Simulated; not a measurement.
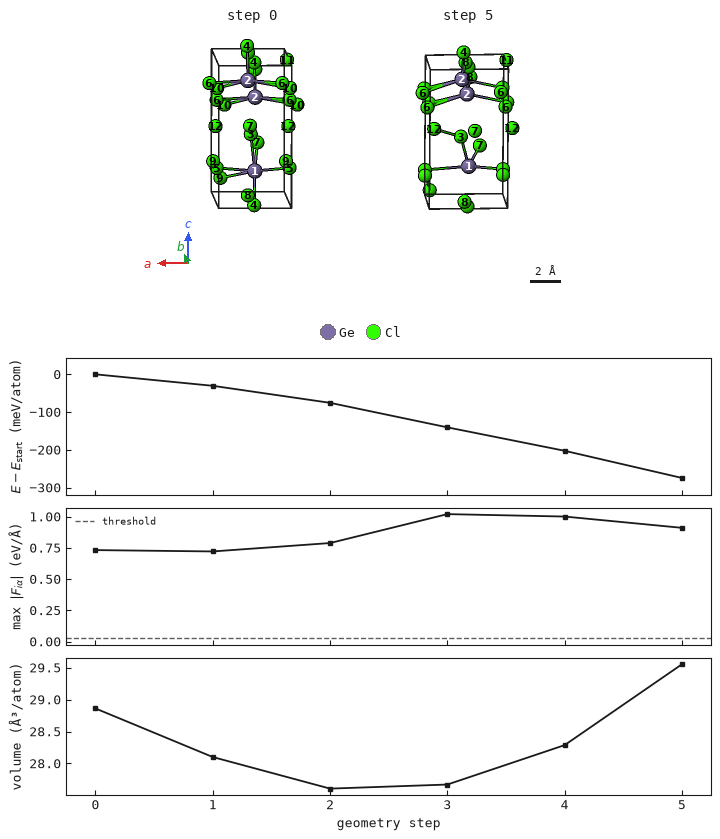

First and last geometry of a relaxation of crystalline GeCl$_{5}$ (a generated structure, set up in P1) (coarse preliminary run), with the history of the run. A ball-and-stick model of the cell of the calculation, seen from a free direction.

Method: DFT PBE, scalar-relativistic, plane waves, PAW. (plane-wave cutoff 420 eV; k-point mesh 4 × 4 × 2; occupations gaussian; smearing width 0.2 eV; no spin polarisation; cell and atoms relaxed; force threshold 0.025 eV/Å; at most 60 steps)

> Read the history and describe the run.

The run was cut off at its time limit before the relaxation converged, so the last structure is only a point on the way. The atom that moves furthest relative to the cell is Cl9 (0.81 Å roughly along −c). By element the largest moves are Cl 0.81 Å, Ge 0.50 Å. The volume changes by +2.4 %, with a 5.021 → 5.393 Å (+7.4 %), b 6.913 → 6.742 Å (−2.5 %), c 9.980 → 9.772 Å (−2.1 %), α 90.9° → 92.9°, β 89.4° → 90.0°, γ 89.6° → 92.2°. Some distances before and after: Cl9–Cl11 3.260 → 2.337 Å, Cl6–Cl10 2.766 → 2.052 Å, Ge1–Cl4 2.861 → 3.556 Å, Cl3–Cl12 2.957 → 2.361 Å. New near contacts form, among them: Cl3–Cl12 (2.96 → 2.36 Å), Cl6–Cl10 (2.77 → 2.05 Å), Cl9–Cl11 (3.26 → 2.34 Å). Among the angles between lasting bonds that change: Cl4–Ge2–Cl8 64.2° → 93.1°, Cl3–Ge1–Cl5 81.4° → 92.3°. The space group stays P1 (No. 1). After 5 geometry steps the energy has fallen by 274 meV per atom. The largest force component goes from 0.73 to 0.91 eV/Å. The pressure goes from −1.09 to 1.93 GPa.

Limits of the set-up: without a dispersion correction the spacing of layers or molecules that only dispersion holds together is unreliable.

Cost: the PBE cell relaxation behind this (12 atoms in its input) was stopped at its time limit after 8.6 min of wall time on one thread of Intel Xeon at 2.5 GHz (Skylake/Cascade Lake), with a peak memory of 0.68 GiB. The command was `dft run input.yaml --threads 1 --pin off --max-ram 2560MiB --backend cpu --events-out ev --progress --plain --runs-dir out`. The host was shared, so the time is rough. The program was a development build.
